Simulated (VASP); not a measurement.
# 1 units of ZrO₂ (111) on Pb(111): electron bands

1 units of ZrO₂ (111) on Pb(111). The plot shows bands calculated in VASP with the PBE functional (a plane-wave cutoff of 400 eV and 12 × 12 × 1 k-points). Dots are the computed points. Zero is the Fermi level.

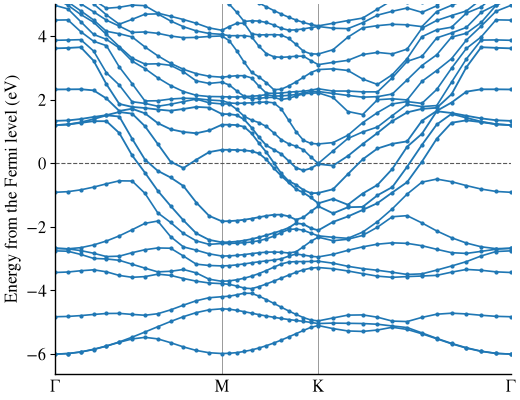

There is no gap: five bands pass through the Fermi level on the path. The lowest of them runs from −2.49 eV at M to 1.35 eV between Γ and K (about 23 % of the way from Γ). Another, higher up, runs from −1.83 eV at M to 1.55 eV between Γ and K (about 31 % of the way from Γ). Spin–orbit coupling is left out.

Cost of the run (VASP, SCF, bands and DOS, PBE+D3(BJ), ZrPb4O2, 7 atoms, k-mesh 12×12×1, cutoff 400 eV): 3.4 min of wall time on 2 MPI ranks of Intel Xeon Platinum 8259CL at 2.50GHz (Skylake/Cascade Lake), shared host.
